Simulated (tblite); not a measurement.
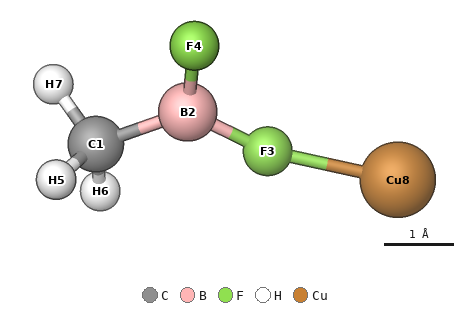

Figure 1. The input geometry (ball-and-stick view, seen at a tilt; atoms are numbered from 1 in the order of the input). Sticks mark near contacts.

# Run report: CH₃BCuF₂ (charge +1), geometry relaxation

System: CH₃BCuF₂, charge +1.
Method: GFN2-xTB geometry optimisation, gas phase (tblite 0.8.0).

## Input
```
{"job": {"kind": "relax", "xc": "GFN2-xTB", "basis": "xTB"}, "charge": 1, "multiplicity": 1}
C     -0.649700    -0.198700    -0.108600
B      0.816000     0.219700     0.065300
F      1.815300    -0.684700     0.220000
F      1.193500     1.494800     0.127900
H     -1.230200     0.061300     0.822500
H     -0.809100    -1.266600    -0.305900
H     -1.124900     0.393600    -0.929100
Cu     3.574500    -1.560500     0.383100
```

The first line tells a small driver script what to run in tblite; the rest is the geometry in Å.

Command:
```bash
OMP_NUM_THREADS=1 python <driver script> task.json out
```

## What the program printed
```
step      E/eV     max force
  0    -486.98520    1.826
  1    -487.06641    0.681
  2    -487.08400    0.364
  3    -487.09004    0.272
  4    -487.09643    0.275
  5    -487.10080    0.234
  6    -487.10304    0.158
  7    -487.10426    0.143
  8    -487.10511    0.091
  9    -487.10573    0.081
 10    -487.10629    0.106
 11    -487.10683    0.109
 12    -487.10735    0.075
 13    -487.10783    0.068
 14    -487.10822    0.058
 15    -487.10855    0.074
 16    -487.10883    0.061
 17    -487.10905    0.049
 18    -487.10928    0.055
 19    -487.10957    0.067
 20    -487.10992    0.071
 21    -487.11022    0.054
 22    -487.11042    0.060
 23    -487.11061    0.059
 24    -487.11099    0.093
 25    -487.11171    0.152
 26    -487.11280    0.181
 27    -487.11386    0.143
 28    -487.11477    0.073
 29    -487.11551    0.114
 30    -487.11627    0.138
 31    -487.11701    0.106
 32    -487.11730    0.041
 33    -487.11736    0.012
 34    -487.11737    0.011
 35    -487.11738    0.011
 36    -487.11740    0.016
 37    -487.11742    0.015
 38    -487.11744    0.015
 39    -487.11746    0.015
 40    -487.11748    0.012
 41    -487.11749    0.010
 42    -487.11750    0.009
```

## Trajectory as extended XYZ (Å, eV, eV/Å), 13 of the 43 frames kept, from step=0 to step=42
```
8
Properties=species:S:1:pos:R:3:forces:R:3 step=0 energy=-486.98520
C    -0.6497   -0.1987   -0.1086   -1.0620   0.1380   0.0270
B     0.8160    0.2197    0.0653   -0.7410   1.6680   0.0340
F     1.8153   -0.6847    0.2200    0.8840  -0.2410   0.0780
F     1.1935    1.4948    0.1279    0.1630  -1.3490  -0.0220
H    -1.2302    0.0613    0.8225    0.4370  -0.1950  -0.9100
H    -0.8091   -1.2666   -0.3059    0.0550   0.4320   0.0850
H    -1.1249    0.3936   -0.9291    0.2210  -0.4610   0.6960
Cu    3.5745   -1.5605    0.3831    0.0430   0.0080   0.0120
8
Properties=species:S:1:pos:R:3:forces:R:3 step=4 energy=-487.09643
C    -0.6731   -0.1970   -0.1100   -0.0060   0.0410   0.0030
B     0.7806    0.2468    0.0706    0.2710  -0.0300   0.0370
F     1.8438   -0.6711    0.2197   -0.0370   0.0710  -0.0220
F     1.2280    1.4578    0.1295    0.1470  -0.0030   0.0160
H    -1.2294    0.0554    0.7899   -0.1920   0.0120   0.0650
H    -0.8086   -1.2509   -0.3026   -0.0210  -0.1380  -0.0260
H    -1.1350    0.3778   -0.9062   -0.1890   0.0280  -0.0810
Cu    3.5792   -1.5600    0.3843    0.0270   0.0190   0.0080
8
Properties=species:S:1:pos:R:3:forces:R:3 step=7 energy=-487.10426
C    -0.6770   -0.1945   -0.1104   -0.0170   0.0290   0.0200
B     0.7888    0.2465    0.0747   -0.0180   0.0620  -0.0380
F     1.8495   -0.6616    0.2173    0.0150  -0.1420  -0.0030
F     1.2560    1.4518    0.1321    0.0180   0.0370   0.0100
H    -1.2489    0.0544    0.7859   -0.0410  -0.0250  -0.0110
H    -0.8097   -1.2549   -0.3033    0.0280   0.0530   0.0080
H    -1.1571    0.3748   -0.9066   -0.0110  -0.0380   0.0060
Cu    3.5839   -1.5577    0.3856    0.0260   0.0240   0.0070
8
Properties=species:S:1:pos:R:3:forces:R:3 step=10 energy=-487.10629
C    -0.6788   -0.1898   -0.1082    0.0210   0.0160   0.0010
B     0.7913    0.2517    0.0720   -0.0320  -0.0320   0.0120
F     1.8489   -0.6738    0.2153   -0.1010   0.0150  -0.0290
F     1.2665    1.4535    0.1339    0.0180  -0.0450  -0.0020
H    -1.2600    0.0514    0.7846    0.0120  -0.0030  -0.0060
H    -0.8060   -1.2506   -0.3025    0.0430   0.0300   0.0150
H    -1.1653    0.3701   -0.9069    0.0140  -0.0020   0.0030
Cu    3.5889   -1.5538    0.3869    0.0250   0.0220   0.0070
8
Properties=species:S:1:pos:R:3:forces:R:3 step=14 energy=-487.10822
C    -0.6802   -0.1822   -0.1059   -0.0360  -0.0200  -0.0090
B     0.7882    0.2521    0.0725   -0.0010   0.0060   0.0160
F     1.8292   -0.6875    0.2069    0.0310  -0.0410  -0.0070
F     1.2816    1.4464    0.1354    0.0210  -0.0080   0.0010
H    -1.2685    0.0489    0.7834    0.0100   0.0270   0.0190
H    -0.7922   -1.2432   -0.2988    0.0030  -0.0490  -0.0040
H    -1.1705    0.3670   -0.9080    0.0060   0.0380  -0.0150
Cu    3.5979   -1.5427    0.3897   -0.0330   0.0480   0.0000
8
Properties=species:S:1:pos:R:3:forces:R:3 step=18 energy=-487.10928
C    -0.6844   -0.1817   -0.1062    0.0350   0.0070   0.0090
B     0.7859    0.2504    0.0751    0.0230  -0.0330  -0.0200
F     1.8218   -0.7006    0.2006   -0.0140   0.0070   0.0010
F     1.2931    1.4388    0.1367   -0.0020  -0.0200   0.0100
H    -1.2701    0.0525    0.7850    0.0000  -0.0040  -0.0200
H    -0.7858   -1.2460   -0.2973   -0.0450   0.0320  -0.0010
H    -1.1707    0.3715   -0.9098    0.0090  -0.0210   0.0220
Cu    3.5958   -1.5261    0.3911   -0.0070   0.0320   0.0010
8
Properties=species:S:1:pos:R:3:forces:R:3 step=21 energy=-487.11022
C    -0.6833   -0.1804   -0.1049   -0.0090   0.0090  -0.0020
B     0.7873    0.2436    0.0733    0.0330  -0.0280   0.0030
F     1.8145   -0.7167    0.1945   -0.0360   0.0230  -0.0040
F     1.3062    1.4266    0.1404   -0.0040  -0.0090   0.0040
H    -1.2721    0.0561    0.7827    0.0050   0.0030   0.0160
H    -0.7896   -1.2432   -0.2962   -0.0410  -0.0060  -0.0040
H    -1.1691    0.3725   -0.9074   -0.0010   0.0070  -0.0210
Cu    3.5916   -1.4996    0.3928    0.0540   0.0010   0.0070
8
Properties=species:S:1:pos:R:3:forces:R:3 step=24 energy=-487.11099
C    -0.6842   -0.1785   -0.1045   -0.0370  -0.0140  -0.0150
B     0.7902    0.2347    0.0721   -0.0770   0.0360   0.0030
F     1.8049   -0.7285    0.1892    0.0710  -0.0590   0.0070
F     1.3159    1.4153    0.1442   -0.0030  -0.0020   0.0010
H    -1.2722    0.0597    0.7833    0.0130   0.0180   0.0070
H    -0.7999   -1.2409   -0.2959   -0.0210   0.0030   0.0000
H    -1.1673    0.3746   -0.9087    0.0000   0.0190  -0.0090
Cu    3.5981   -1.4777    0.3954    0.0550  -0.0010   0.0060
8
Properties=species:S:1:pos:R:3:forces:R:3 step=28 energy=-487.11477
C    -0.6999   -0.1750   -0.1085    0.0110   0.0120   0.0000
B     0.7886    0.1914    0.0671   -0.0040  -0.0670   0.0030
F     1.7833   -0.7984    0.1674    0.0530  -0.0240   0.0080
F     1.3557    1.3531    0.1641   -0.0650  -0.0290  -0.0120
H    -1.2642    0.0887    0.7883   -0.0290   0.0470  -0.0480
H    -0.8716   -1.2311   -0.2964    0.0610   0.0300   0.0030
H    -1.1568    0.3954   -0.9168   -0.0390   0.0270   0.0480
Cu    3.6506   -1.3653    0.4101    0.0120   0.0050  -0.0020
8
Properties=species:S:1:pos:R:3:forces:R:3 step=32 energy=-487.11730
C    -0.7066   -0.1717   -0.1106    0.0020   0.0040   0.0100
B     0.7892    0.1526    0.0649    0.0310  -0.0210   0.0020
F     1.7808   -0.8438    0.1564   -0.0320   0.0260   0.0010
F     1.3651    1.3096    0.1731    0.0000  -0.0010  -0.0040
H    -1.2641    0.1162    0.7824   -0.0170   0.0020   0.0060
H    -0.9024   -1.2223   -0.2967    0.0000  -0.0110  -0.0050
H    -1.1558    0.4143   -0.9119    0.0090   0.0030  -0.0050
Cu    3.6795   -1.2960    0.4177    0.0060  -0.0010  -0.0040
8
Properties=species:S:1:pos:R:3:forces:R:3 step=35 energy=-487.11738
C    -0.7063   -0.1716   -0.1098   -0.0020  -0.0030   0.0030
B     0.7898    0.1536    0.0652   -0.0090   0.0040   0.0040
F     1.7792   -0.8414    0.1568    0.0080  -0.0060   0.0040
F     1.3650    1.3113    0.1723    0.0010   0.0010  -0.0040
H    -1.2657    0.1151    0.7827   -0.0080   0.0000  -0.0040
H    -0.9001   -1.2229   -0.2968    0.0000   0.0020   0.0000
H    -1.1553    0.4136   -0.9122    0.0100   0.0010   0.0020
Cu    3.6788   -1.2989    0.4170    0.0010   0.0010  -0.0050
8
Properties=species:S:1:pos:R:3:forces:R:3 step=38 energy=-487.11744
C    -0.7067   -0.1723   -0.1080    0.0030   0.0030  -0.0060
B     0.7893    0.1541    0.0667   -0.0020  -0.0020   0.0150
F     1.7802   -0.8398    0.1591    0.0050  -0.0060   0.0030
F     1.3638    1.3123    0.1702   -0.0010   0.0030  -0.0040
H    -1.2701    0.1151    0.7820    0.0020  -0.0080  -0.0080
H    -0.8997   -1.2233   -0.2976   -0.0020   0.0060   0.0080
H    -1.1514    0.4140   -0.9118   -0.0020   0.0020  -0.0040
Cu    3.6801   -1.3013    0.4147   -0.0030   0.0020  -0.0050
8
Properties=species:S:1:pos:R:3:forces:R:3 step=42 energy=-487.11750
C    -0.7070   -0.1721   -0.1074   -0.0010   0.0020  -0.0010
B     0.7892    0.1509    0.0699    0.0020  -0.0010  -0.0040
F     1.7797   -0.8439    0.1600   -0.0040   0.0030   0.0080
F     1.3653    1.3089    0.1691    0.0010  -0.0020   0.0040
H    -1.2730    0.1159    0.7803    0.0010   0.0010   0.0030
H    -0.9032   -1.2223   -0.2968    0.0010  -0.0020   0.0000
H    -1.1475    0.4161   -0.9124   -0.0010  -0.0010  -0.0050
Cu    3.6819   -1.2947    0.4124    0.0010   0.0000  -0.0050
```

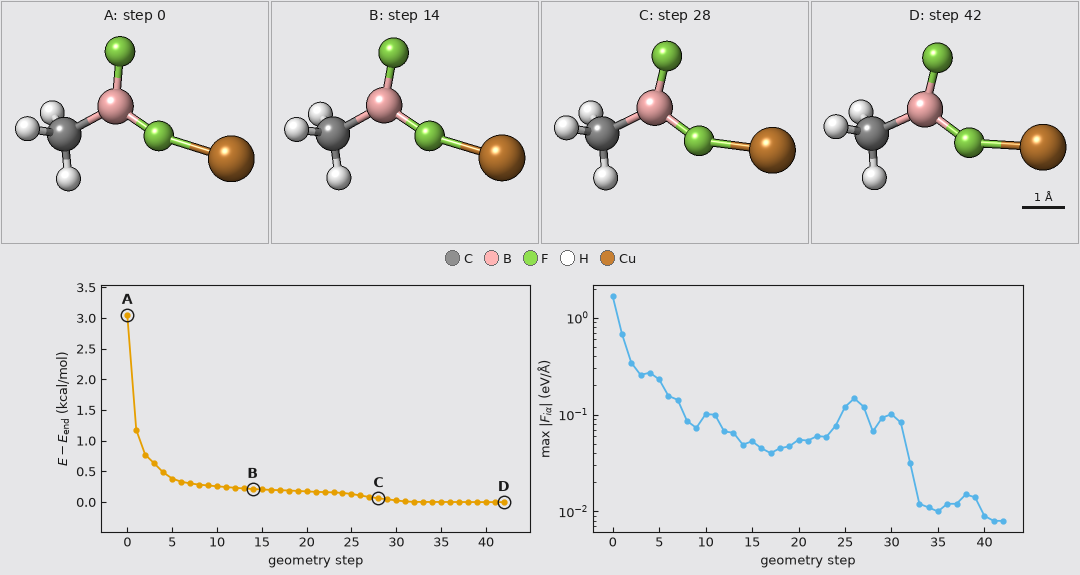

Figure 2. Frames of the relaxation (ball-and-stick view, seen at a tilt) above the curves, on which the letters mark them (steps are counted from 0).

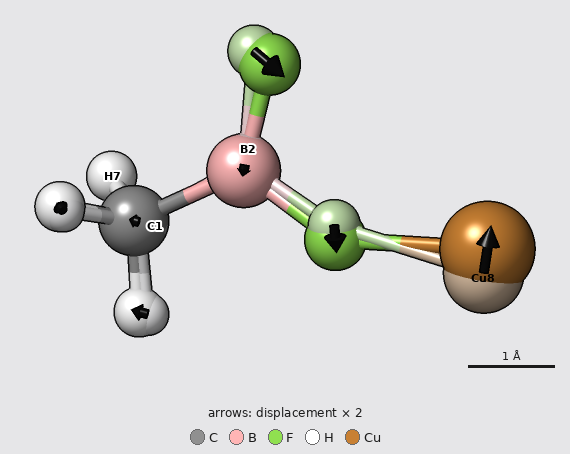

Figure 3. Start (faint) and end (solid) with the displacements as black arrows, magnified 2 times (ball-and-stick view, seen at a tilt). The two geometries are laid on each other by the best rigid fit. The atom that moves furthest after the best rigid fit is Cu8 (0.29 Å). By element the largest moves are Cu 0.29 Å, F 0.26 Å, H 0.11 Å, B 0.07 Å, C 0.06 Å. Among the contacts that change: B2–F3 1.357 → 1.407 Å, C1–H5 1.128 → 1.091 Å, B2–F4 1.331 → 1.297 Å, C1–H7 1.118 → 1.090 Å. Among the angles that change: B2–F3–Cu8 164.3° → 148.2°, F3–B2–F4 115.1° → 108.3°, C1–B2–F4 122.5° → 128.8°. After 42 geometry steps the energy has fallen by 3.05 kcal/mol. The largest force component goes from 1.7 to 0.008 eV/Å. (Atoms are counted from 1 in the order of the input.)

## Key numbers

| quantity | value |
| --- | --- |
| outcome | converged |
| total energy | −487.1175 eV |
| hardware | 1 CPU thread, shared host |
| peak memory | 0.38 GiB |

The GFN2-xTB geometry optimisation behind this (8 atoms in its input) took 0.16 s of wall time on one thread of Arm Neoverse V1. The machine was shared with other jobs.
